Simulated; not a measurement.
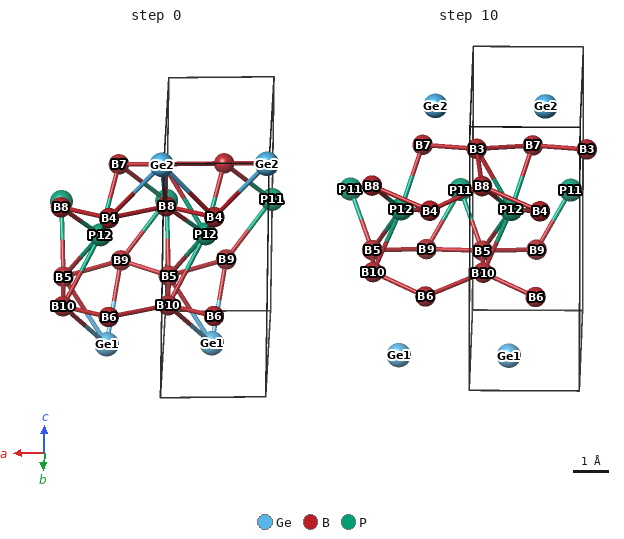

The structure of solid GeB4P (a generated structure, set up in P1) (coarse preliminary run) before (left) and after (right) a relaxation, at one scale.

A ball-and-stick model of the cell of the calculation, repeated 2 × 1 × 1 with one cell outlined, seen from a free direction.

All numbers below come from DFT PBE, scalar-relativistic, plane waves, PAW. (plane-wave cutoff 420 eV; k-point mesh 8 × 4 × 4; occupations gaussian; smearing width 0.2 eV; no spin polarisation; cell and atoms relaxed; force threshold 0.025 eV/Å; at most 60 steps)

Question: What changed between the two?

Answer: The run was cut off at its time limit before the relaxation converged, so the last structure is only a point on the way. Ge2 moves most relative to the cell: 1.13 Å roughly along [3 −1 1]. By element the largest moves are Ge 1.13 Å, B 0.79 Å, P 0.55 Å. The volume changes by +9.0 %, with a 3.033 → 3.173 Å (+4.6 %), b 5.271 → 4.884 Å (−7.3 %), c 7.710 → 8.664 Å (+12.4 %), α 89.0° → 89.6°, β 90.7° → 89.6°, γ 87.4° → 88.5°. Some distances before and after: Ge2–B4 2.637 → 4.619 Å, Ge2–B3 2.557 → 3.799 Å, Ge1–B5 2.329 → 3.238 Å, Ge2–B4 (another image) 2.626 → 3.475 Å. Near contacts open, among them: Ge1–B5 (2.33 → 3.24 Å). Among the angles between lasting bonds that change: B7–B4–B8 131.3° → 97.8°, B10–B6–P11 144.5° → 115.3°, B4–B8–P12 142.7° → 116.0°. The space group stays P1 (No. 1). After 10 geometry steps the energy has fallen by 349 meV per atom. The largest force component goes from 7.8 to 0.51 eV/Å. The pressure goes from 6.48 to 0.54 GPa. Cost: 9.7 min on 1 thread of Arm Neoverse V1, on a shared host, peak memory 0.52 GiB.
